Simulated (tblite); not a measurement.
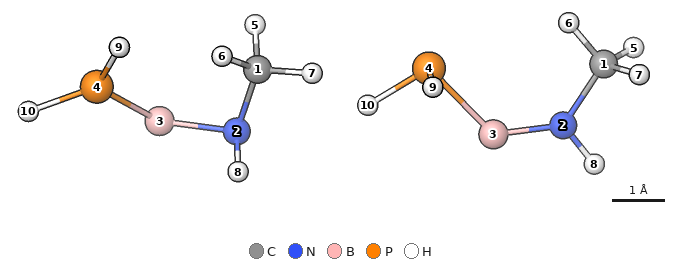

Two geometries of CH₆BNP (multiplicity 2), drawn at one scale. One is the start of a relaxation, the other its converged end. A ball-and-stick model, seen at a tilt.

The calculation used tblite 0.8.0, GFN2-xTB geometry optimisation, gas phase. 

Which geometry has the lower energy?

Answer. The right one is the relaxed one. H9 moves most after the best rigid fit: 0.98 Å. Largest moves by element: H 0.98 Å, B 0.76 Å, N 0.41 Å, P 0.39 Å, C 0.19 Å. Some distances before and after: N2–B3 1.545 → 1.366 Å, C1–H5 1.127 → 1.093 Å, N2–H8 1.040 → 1.012 Å, B3–P4 1.865 → 1.884 Å. Among the angles between lasting bonds that change: H9–P4–H10 119.3° → 92.2°, B3–P4–H9 120.7° → 95.4°, C1–N2–B3 105.5° → 128.5°. Over 85 geometry steps the energy falls by 47.6 kcal/mol. Cost: 0.35 s on 1 thread of Arm Neoverse V1, with other jobs on the host.
